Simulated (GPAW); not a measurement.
## CH3ClSn: calculation of the molecule and its ions (part 1 of 2)

System: CH3ClSn.
Method: LDA (PW92)/sz(dzp), scalar-relativistic datasets (GPAW 26.7.0).

The geometry comes from this level: GFN2-xTB.

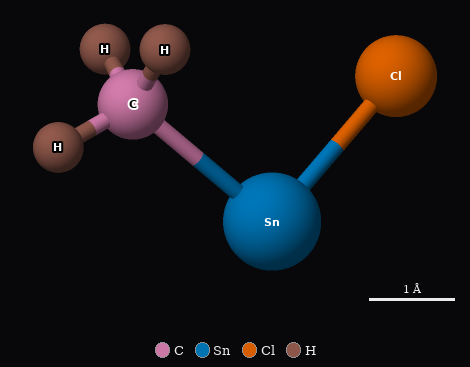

Figure 1. The structure (ball-and-stick view, seen at a tilt). Sticks mark near contacts.

## The input (gs_ipea.py)
```python
from ase.io.zmatrix import parse_zmatrix
from gpaw import GPAW

zmat = """
C
Sn 1 r2
Cl 2 r3 1 a3
H 1 r4 2 a4 3 d4
H 1 r5 4 a5 2 d5
H 1 r6 4 a6 5 d6
"""
values = dict(r2=2.276807, r3=2.369238, a3=95.80127, r4=1.092665, a4=110.14993, d4=57.42114, r5=1.09271, a5=106.70136, d5=119.49793, r6=1.091885, a6=107.51344, d6=115.02968)
molecule = parse_zmatrix(zmat, defs=values)
molecule.center(vacuum=4.5)

energies = {}
for name, charge, unpaired in [("neutral", 0, 0), ("oxidised", 1, 1)]:
    molecule.set_initial_magnetic_moments([unpaired / len(molecule)] * len(molecule))
    calc = GPAW(mode="lcao",
                h=0.25,
                xc="LDA",
                occupations={"name": "fermi-dirac", "width": 0.0, "fixmagmom": unpaired > 0},
                charge=charge,
                symmetry="off",
                maxiter=100,
                basis="sz(dzp)",
                txt="-")
    molecule.calc = calc
    energies[name] = molecule.get_potential_energy()
    print(f'{name:10} {energies[name]:12.5f} eV')

ip = energies["oxidised"] - energies["neutral"]
print(f"Vertical IP: {ip:.3f} eV")
```

Command:
```bash
OMP_NUM_THREADS=1 python gs_ipea.py
```

## The program's output
```
__  _  _
 | _ |_)|_||  |
 |__||  | ||/\| - 26.7.0

units:  Angstrom and eV
cores:  1
OpenMP: False

Versions:
  Python: 3.12.14
  ASE:    3.29.0
  Numpy:  2.5.5
  Scipy:  1.18.1
  Libxc:  7.0.0

        _gpaw.cpython-312-aarch64-linux-gnu.so

Input parameters:
  mode=LCAO(),
  basis={'default': 'sz(dzp)'},
  charge=0.0,
  h=0.25,
  maxiter=100,
  occupations=Occupations(name='fermi-dirac', width=0.0, fixmagmom=False),
  symmetry=Symmetry(point_group=False, time_reversal=False),
  xc=XC(name='LDA')
         .----------------------------.
        /|                            |
       / |                            |
      /  |                            |
     /   |                            |
    /    |                            |
   /     |                            |
  /      |                            |
 *       |                            |
 |       |              Cl            |
 |       |      H                     |
 |       |       C    Sn              |
 |       |     HH                     |
 |       .----------------------------.
 |      /                            /
 |     /                            /
 |    /                            /
 |   /                            /
 |  /                            /
 | /                            /
 |/                            /
 *----------------------------*

Atoms  # Å, Bohr magnetons
|   | symbol |        x |        y |        z |    initial magnetic moments |
|---|--------|----------|----------|----------|-----------------------------|
| 0 |      C | 4.954088 | 5.492756 | 5.364381 | ( 0.0000,  0.0000,  0.0000) |
| 1 |     Sn | 7.230895 | 5.492756 | 5.364381 | ( 0.0000,  0.0000,  0.0000) |
| 2 |     Cl | 7.470374 | 7.849859 | 5.364381 | ( 0.0000,  0.0000,  0.0000) |
| 3 |      H | 4.577689 | 6.045101 | 4.500000 | ( 0.0000,  0.0000,  0.0000) |
| 4 |      H | 4.578461 | 6.006034 | 6.252900 | ( 0.0000,  0.0000,  0.0000) |
| 5 |      H | 4.500000 | 4.500000 | 5.343097 | ( 0.0000,  0.0000,  0.0000) |

Unit cell  # Å
| periodic |         x |         y |         z |   lengths |    angles |
|----------|-----------|-----------|-----------|-----------|-----------|
|       no | 11.970374 |  0.000000 |  0.000000 | 11.970374 | 90.000000 |
|       no |  0.000000 | 12.349859 |  0.000000 | 12.349859 | 90.000000 |
|       no |  0.000000 |  0.000000 | 10.752900 | 10.752900 | 90.000000 |

Number of symmetries: 1
Symmetry operations  # r_c * U_cc + t_c -> r_c
|   | kind |            matrix            |
|---|------|------------------------------|
| 0 |  E   |  1, 0, 0,  0, 1, 0,  0, 0, 1 |

BZ-sampling:
  Number of BZ points: 1
  Number of IBZ points: 1

  Monkhorst-Pack size: [1, 1, 1]
  Monkhorst-Pack shift: [0, 0, 0]

K-points  # in reciprocal-cell coordinates
|   |                                coordinates |     weight |
|---|--------------------------------------------|------------|
| 0 | (  0.00000000,   0.00000000,   0.00000000) | 1.00000000 |

basis functions: 20
Spin-components: 1 (collinear spins)
Bands:           20
Projectors:      25
Spin-degeneracy: 2
Datatype:        <class 'float'>

  Storage: CPU
  Wave functions: 3_200 bytes (3_200 per core)

Parallelization:
  kpt:    1
  domain: 1
  band:   1

Density:
  Valence electrons: 28.0
  Components: 1
  Grid points: [48 48 44]
  Charge: 0.0  # |e|

Potential:
  Grid points: [48 48 44]

species:
  C:
    name:    Carbon
    Z:       6.0
    valence: 4
    core:    2
    charge:  0.0  # [|e|]
    file:    C.LDA.gz
    compensation charges:
      type: gauss
      rc: 0.20  # [Å]
      lmax: 2
    cutoffs:
      filter: 1.14  # [Å]
      core: 1.14  # [Å]
    projectors
    | kind |    occ | energy [eV] | rcut [Å] |
    |------|--------|-------------|----------|
    |   2s |  2.000 |     -13.639 |    0.635 |
    |   2p |  2.000 |      -5.414 |    0.635 |
    |    s |        |      13.573 |    0.635 |
    |    p |        |      21.797 |    0.635 |
    |    d |        |       0.000 |    0.635 |

    LCAO basis set for C:
      Name: sz(dzp)
      File: C.dzp.basis.gz
      Number of radial functions: 2
      Number of spherical harmonics: 4
        l=0, rc=5.5469 Bohr: 2s-sz confined orbital
        l=1, rc=6.6719 Bohr: 2p-sz confined orbital
      Number of RI-basis functions 0

  Sn:
    name:    Tin
    Z:       50.0
    valence: 14
    core:    36
    charge:  0.0  # [|e|]
    file:    Sn.LDA.gz
    compensation charges:
      type: gauss
      rc: 0.38  # [Å]
      lmax: 2
    cutoffs:
      filter: 2.23  # [Å]
      core: 2.35  # [Å]
    projectors
    | kind |    occ | energy [eV] | rcut [Å] |
    |------|--------|-------------|----------|
    |   5s |  2.000 |     -10.799 |    1.201 |
    |   5p |  2.000 |      -3.869 |    1.270 |
    |   4d | 10.000 |     -25.910 |    1.185 |
    |    s |        |      16.413 |    1.201 |
    |    p |        |      23.342 |    1.270 |
    |    d |        |       1.302 |    1.185 |

    LCAO basis set for Sn:
      Name: sz(dzp)
      File: Sn.dzp.basis.gz
      Number of radial functions: 3
      Number of spherical harmonics: 9
        l=0, rc=7.1250 Bohr: 5s-sz confined orbital
        l=1, rc=9.5469 Bohr: 5p-sz confined orbital
        l=2, rc=4.0625 Bohr: 4d-sz confined orbital
      Number of RI-basis functions 0

  Cl:
    name:    Chlorine
    Z:       17.0
    valence: 7
    core:    10
    charge:  0.0  # [|e|]
    file:    Cl.LDA.gz
    compensation charges:
      type: gauss
      rc: 0.25  # [Å]
      lmax: 2
    cutoffs:
      filter: 1.40  # [Å]
      core: 1.49  # [Å]
    projectors
    | kind |    occ | energy [eV] | rcut [Å] |
    |------|--------|-------------|----------|
    |   3s |  2.000 |     -20.688 |    0.794 |
    |   3p |  5.000 |      -8.701 |    0.794 |
    |    s |        |       6.523 |    0.794 |
    |    p |        |      18.511 |    0.794 |
    |    d |        |       0.000 |    0.794 |

    LCAO basis set for Cl:
      Name: sz(dzp)
      File: Cl.dzp.basis.gz
      Number of radial functions: 2
      Number of spherical harmonics: 4
        l=0, rc=5.1719 Bohr: 3s-sz confined orbital
        l=1, rc=6.2656 Bohr: 3p-sz confined orbital
      Number of RI-basis functions 0

  H:
    name:    Hydrogen
    Z:       1.0
    valence: 1
    core:    0
    charge:  0.0  # [|e|]
    file:    H.LDA.gz
    compensation charges:
      type: gauss
      rc: 0.15  # [Å]
      lmax: 2
    cutoffs:
      filter: 0.85  # [Å]
      core: 0.53  # [Å]
    projectors
    | kind |    occ | energy [eV] | rcut [Å] |
    |------|--------|-------------|----------|
    |   1s |  1.000 |      -6.353 |    0.476 |
    |    s |        |      20.858 |    0.476 |
    |    p |        |       0.000 |    0.476 |

    LCAO basis set for H:
      Name: sz(dzp)
      File: H.dzp.basis.gz
      Number of radial functions: 1
      Number of spherical harmonics: 1
        l=0, rc=6.4219 Bohr: 1s-sz confined orbital
      Number of RI-basis functions 0

Reference energy: -181439.905857  # eV

eigensolver:
  <gpaw.new.lcao.eigensolver.LCAOEigensolver object at 0xe08d7f134470>
density mixing:
  MSR1-Mixer
  Pratt-step length: 0.05
  Maximum mixing coefficient: 0.75
  Old densities: 10
  SVD Regularization: 0.005
  Good broyden scale: 1.0
  Trust region scale: 1.0
  Backstep threshold: 4.0
  History deletion threshold: 6.0
  Fourier metric: weight=20.0, sigma=0.015

occupation numbers:
  # Zero width

FastPoissonSolver using
    Stencil: 6*3+1=19 point O(h^6) finite-difference Laplacian
    FFT axes: []
    FST axes: [np.int64(2), np.int64(0), np.int64(1)]

xc functional:
  name: None
interpolation: tri-quintic # 5. degree polynomial

         .----------------------------.
        /|                            |
       / |                            |
      /  |                            |
     /   |                            |
    /    |                            |
   /     |                            |
  /      |                            |
 *       |                            |
 |       |              Cl            |
 |       |      H                     |
 |       |       C    Sn              |
 |       |     HH                     |
 |       .----------------------------.
 |      /                            /
 |     /                            /
 |    /                            /
 |   /                            /
 |  /                            /
 | /                            /
 |/                            /
 *----------------------------*

Atoms  # Å, Bohr magnetons
|   | symbol |        x |        y |        z |    initial magnetic moments |
|---|--------|----------|----------|----------|-----------------------------|
| 0 |      C | 4.954088 | 5.492756 | 5.364381 | ( 0.0000,  0.0000,  0.0000) |
| 1 |     Sn | 7.230895 | 5.492756 | 5.364381 | ( 0.0000,  0.0000,  0.0000) |
| 2 |     Cl | 7.470374 | 7.849859 | 5.364381 | ( 0.0000,  0.0000,  0.0000) |
| 3 |      H | 4.577689 | 6.045101 | 4.500000 | ( 0.0000,  0.0000,  0.0000) |
| 4 |      H | 4.578461 | 6.006034 | 6.252900 | ( 0.0000,  0.0000,  0.0000) |
| 5 |      H | 4.500000 | 4.500000 | 5.343097 | ( 0.0000,  0.0000,  0.0000) |

Unit cell  # Å
| periodic |         x |         y |         z |   lengths |    angles |
|----------|-----------|-----------|-----------|-----------|-----------|
|       no | 11.970374 |  0.000000 |  0.000000 | 11.970374 | 90.000000 |
|       no |  0.000000 | 12.349859 |  0.000000 | 12.349859 | 90.000000 |
|       no |  0.000000 |  0.000000 | 10.752900 | 10.752900 | 90.000000 |

Number of symmetries: 1
Symmetry operations  # r_c * U_cc + t_c -> r_c
|   | kind |            matrix            |
|---|------|------------------------------|
| 0 |  E   |  1, 0, 0,  0, 1, 0,  0, 0, 1 |

BZ-sampling:
  Number of BZ points: 1
  Number of IBZ points: 1

  Monkhorst-Pack size: [1, 1, 1]
  Monkhorst-Pack shift: [0, 0, 0]

K-points  # in reciprocal-cell coordinates
|   |                                coordinates |     weight |
|---|--------------------------------------------|------------|
| 0 | (  0.00000000,   0.00000000,   0.00000000) | 1.00000000 |

basis functions: 20
Spin-components: 1 (collinear spins)
Bands:           20
Projectors:      25
Spin-degeneracy: 2
Datatype:        <class 'float'>

  Storage: CPU
  Wave functions: 3_200 bytes (3_200 per core)

Parallelization:
  kpt:    1
  domain: 1
  band:   1

Density:
  Valence electrons: 28.0
  Components: 1
  Grid points: [48 48 44]
  Charge: 0.0  # |e|

Potential:
  Grid points: [48 48 44]

species:
  C:
    name:    Carbon
    Z:       6.0
    valence: 4
    core:    2
    charge:  0.0  # [|e|]
    file:    C.LDA.gz
    compensation charges:
      type: gauss
      rc: 0.20  # [Å]
      lmax: 2
    cutoffs:
      filter: 1.14  # [Å]
      core: 1.14  # [Å]
    projectors
    | kind |    occ | energy [eV] | rcut [Å] |
    |------|--------|-------------|----------|
    |   2s |  2.000 |     -13.639 |    0.635 |
    |   2p |  2.000 |      -5.414 |    0.635 |
    |    s |        |      13.573 |    0.635 |
    |    p |        |      21.797 |    0.635 |
    |    d |        |       0.000 |    0.635 |

    LCAO basis set for C:
      Name: sz(dzp)
      File: C.dzp.basis.gz
      Number of radial functions: 2
      Number of spherical harmonics: 4
        l=0, rc=5.5469 Bohr: 2s-sz confined orbital
        l=1, rc=6.6719 Bohr: 2p-sz confined orbital
      Number of RI-basis functions 0

  Sn:
    name:    Tin
    Z:       50.0
    valence: 14
    core:    36
    charge:  0.0  # [|e|]
    file:    Sn.LDA.gz
    compensation charges:
      type: gauss
      rc: 0.38  # [Å]
      lmax: 2
    cutoffs:
      filter: 2.23  # [Å]
      core: 2.35  # [Å]
    projectors
    | kind |    occ | energy [eV] | rcut [Å] |
    |------|--------|-------------|----------|
    |   5s |  2.000 |     -10.799 |    1.201 |
    |   5p |  2.000 |      -3.869 |    1.270 |
    |   4d | 10.000 |     -25.910 |    1.185 |
    |    s |        |      16.413 |    1.201 |
    |    p |        |      23.342 |    1.270 |
    |    d |        |       1.302 |    1.185 |

    LCAO basis set for Sn:
      Name: sz(dzp)
      File: Sn.dzp.basis.gz
      Number of radial functions: 3
      Number of spherical harmonics: 9
        l=0, rc=7.1250 Bohr: 5s-sz confined orbital
        l=1, rc=9.5469 Bohr: 5p-sz confined orbital
        l=2, rc=4.0625 Bohr: 4d-sz confined orbital
      Number of RI-basis functions 0

  Cl:
    name:    Chlorine
    Z:       17.0
    valence: 7
    core:    10
    charge:  0.0  # [|e|]
    file:    Cl.LDA.gz
    compensation charges:
      type: gauss
      rc: 0.25  # [Å]
      lmax: 2
    cutoffs:
      filter: 1.40  # [Å]
      core: 1.49  # [Å]
    projectors
    | kind |    occ | energy [eV] | rcut [Å] |
    |------|--------|-------------|----------|
    |   3s |  2.000 |     -20.688 |    0.794 |
    |   3p |  5.000 |      -8.701 |    0.794 |
    |    s |        |       6.523 |    0.794 |
    |    p |        |      18.511 |    0.794 |
    |    d |        |       0.000 |    0.794 |

    LCAO basis set for Cl:
      Name: sz(dzp)
      File: Cl.dzp.basis.gz
      Number of radial functions: 2
      Number of spherical harmonics: 4
        l=0, rc=5.1719 Bohr: 3s-sz confined orbital
        l=1, rc=6.2656 Bohr: 3p-sz confined orbital
      Number of RI-basis functions 0

  H:
    name:    Hydrogen
    Z:       1.0
    valence: 1
    core:    0
    charge:  0.0  # [|e|]
    file:    H.LDA.gz
    compensation charges:
      type: gauss
      rc: 0.15  # [Å]
      lmax: 2
    cutoffs:
      filter: 0.85  # [Å]
      core: 0.53  # [Å]
    projectors
    | kind |    occ | energy [eV] | rcut [Å] |
    |------|--------|-------------|----------|
    |   1s |  1.000 |      -6.353 |    0.476 |
    |    s |        |      20.858 |    0.476 |
    |    p |        |       0.000 |    0.476 |

    LCAO basis set for H:
      Name: sz(dzp)
      File: H.dzp.basis.gz
      Number of radial functions: 1
      Number of spherical harmonics: 1
        l=0, rc=6.4219 Bohr: 1s-sz confined orbital
      Number of RI-basis functions 0

Reference energy: -181439.905857  # eV

eigensolver:
  <gpaw.new.lcao.eigensolver.LCAOEigensolver object at 0xe08d7ce8ac00>
density mixing:
  MSR1-Mixer
  Pratt-step length: 0.05
  Maximum mixing coefficient: 0.75
  Old densities: 10
  SVD Regularization: 0.005
  Good broyden scale: 1.0
  Trust region scale: 1.0
  Backstep threshold: 4.0
  History deletion threshold: 6.0
  Fourier metric: weight=20.0, sigma=0.015

occupation numbers:
  # Zero width

FastPoissonSolver using
    Stencil: 6*3+1=19 point O(h^6) finite-difference Laplacian
    FFT axes: []
    FST axes: [np.int64(2), np.int64(0), np.int64(1)]

xc functional:
  name: None
interpolation: tri-quintic # 5. degree polynomial

Initialization done in: 1.584 s

convergence criteria:
- Maximum [total energy] change in last 3 cyles: 0.0005 eV / valence electron
- Maximum integral of absolute [dens]ity change: 0.0001 electrons / valence electron
- Maximum integral of absolute [eigenst]ate change: 4e-08 eV^2 / valence electron
maximum number of iterations: 100

SCF iterations
|iter     |     time |      energy | eigst |  dens |
|---------|----------|-------------|-------|-------|
|iter:   1| 00:00:02 |  -22.815113 |      c|       |
|iter:   2| 00:00:02 |  -22.553317 |      c| -1.05 |
|iter:   3| 00:00:02 |  -21.567634 |      c| -1.09 |
|iter:   4| 00:00:02 |  -21.538161 |      c| -1.71 |
|iter:   5| 00:00:02 |  -21.531185 |      c| -2.04 |
|iter:   6| 00:00:03 |  -21.530335c|      c| -2.70 |
|iter:   7| 00:00:03 |  -21.530262c|      c| -3.12 |
|iter:   8| 00:00:03 |  -21.530259c|      c| -3.91 |
|iter:   9| 00:00:03 |  -21.530259c|      c| -4.67c|

Converged in 9 steps
SCF loop duration: 1.113 s (0.124 s/step)
Energy contributions relative to reference atoms: (reference = -181439.905857)

Energy contributions:
  Kinetic:          67.090756
  Coulomb:         -64.417610
  Zero:              0.738579
  External:          0.000000
  Xc:              -24.941984
  Entropy:           0.000000
  Spinorbit:         0.000000
  ----------------------------
  Free energy:     -21.530259
  Extrapolated:    -21.530259
```

Time and hardware: the GPAW run behind this (6 atoms in its input) needed 7.7 s of wall time on one thread of Arm Neoverse V2. The host was shared, so the time is rough.
